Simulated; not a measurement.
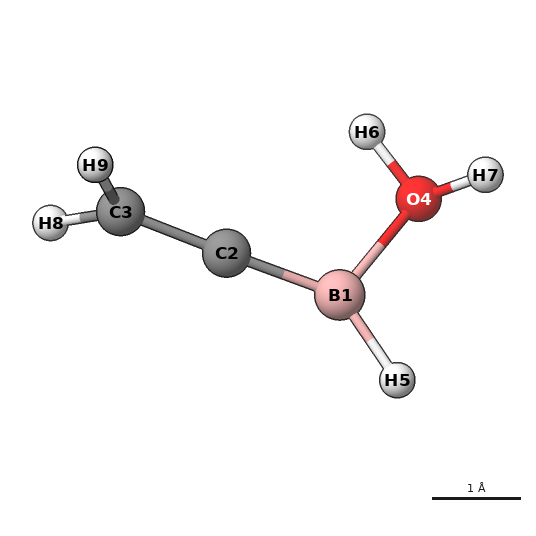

Numbered structure. Computed geometry: PBE0-D4/def2-TZVP optimisation. No frequency run is at hand to confirm it as a minimum.

Which atoms are bonded, and how long are the bonds?

```json
{"bond": "B1–C2", "length (Å)": "1.396"}
{"bond": "B1–O4", "length (Å)": "1.619"}
{"bond": "B1–H5", "length (Å)": "1.187"}
{"bond": "C2–C3", "length (Å)": "1.311"}
{"bond": "C3–H8", "length (Å)": "1.092"}
{"bond": "C3–H9", "length (Å)": "1.092"}
{"bond": "O4–H6", "length (Å)": "0.970"}
{"bond": "O4–H7", "length (Å)": "0.966"}
```

Run time: the PBE0-D4/def2-TZVP run behind this (9 atoms in its input) took 40 s of wall time on 2 threads of Arm Neoverse V1. The host was shared, so the time is rough. The program was a development build.
